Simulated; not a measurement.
# Electrostatic potential of 1T-VSe₂ bilayer

1T-VSe₂ bilayer between vacuum on both sides (PBE-D3(BJ), 18 × 18 k-points in the plane). The curve is the electrostatic potential energy of an electron, averaged over planes parallel to the surface; zero is the Fermi level.

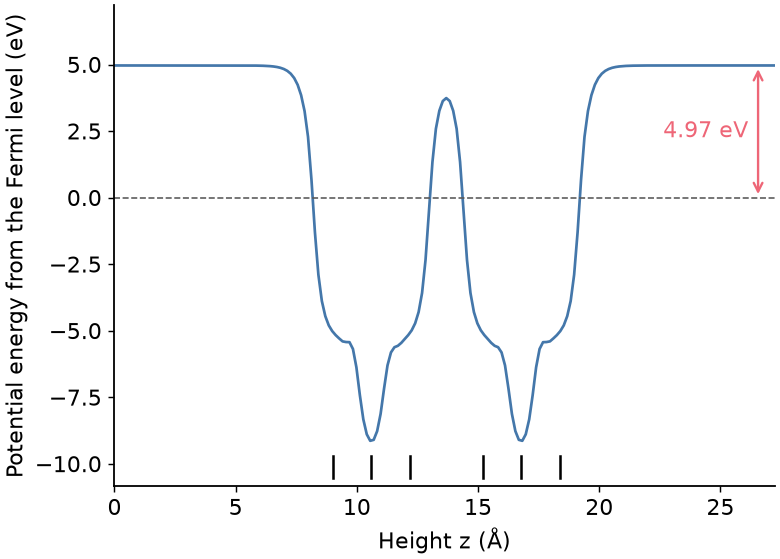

Away from the layers the potential is flat, and its height above the Fermi level is the work function: 4.97 eV on both faces. The ticks at the foot mark the six atomic layers, 9.4 Å from the first to the last. Near the atoms the curve depends on how their cores are smoothed; only its flat parts count here.

Values given without a source come from calculations.

Measured cost: 1.7 min on 4 threads of Intel Xeon Platinum 8375C at 2.90GHz (Ice Lake), shared host (SCF, bands and DOS, PBE-D3(BJ), spin-polarised, VSe2, 6 atoms, k-mesh 18×18×1, cutoff 420 eV).
